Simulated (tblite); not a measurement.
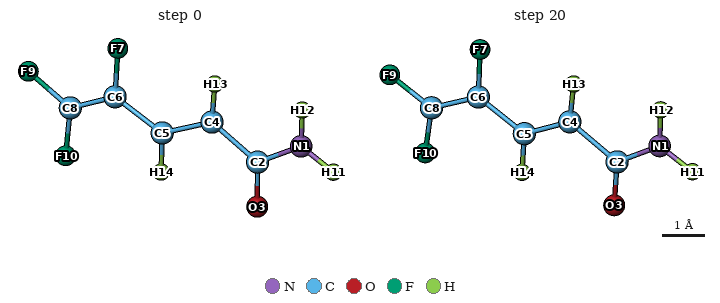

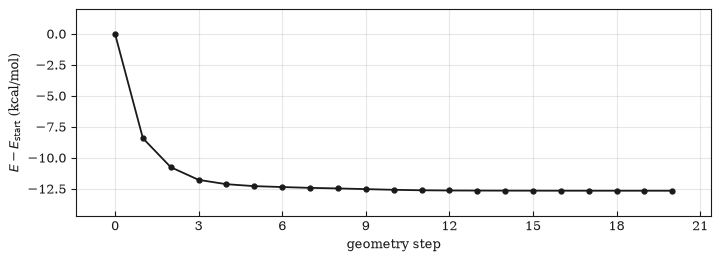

First and last geometry of a relaxation of C$_{5}$H$_{4}$F$_{3}$NO (charge +1, multiplicity 2), with the history of the run. The picture is a ball-and-stick view, seen at a tilt.

Method: GFN2-xTB geometry optimisation, gas phase in tblite. 

What do the curves and the structures tell?

It converged. The atom that moves furthest after the best rigid fit is F9 (0.096 Å). Largest moves by element: F 0.096 Å, C 0.089 Å, O 0.084 Å, H 0.045 Å, N 0.045 Å. Some distances before and after: C4–C5 1.445 → 1.354 Å, C8–F10 1.356 → 1.295 Å, C8–F9 1.347 → 1.289 Å, C6–C8 1.323 → 1.379 Å. Among the angles between lasting bonds that change: F9–C8–F10 118.7° → 113.3°, O3–C2–C4 124.1° → 119.6°, C6–C8–F9 120.1° → 124.2°. Over 20 geometry steps the energy falls by 12.7 kcal/mol. The run took 0.14 s on 1 thread of Arm Neoverse V1, on a shared host.
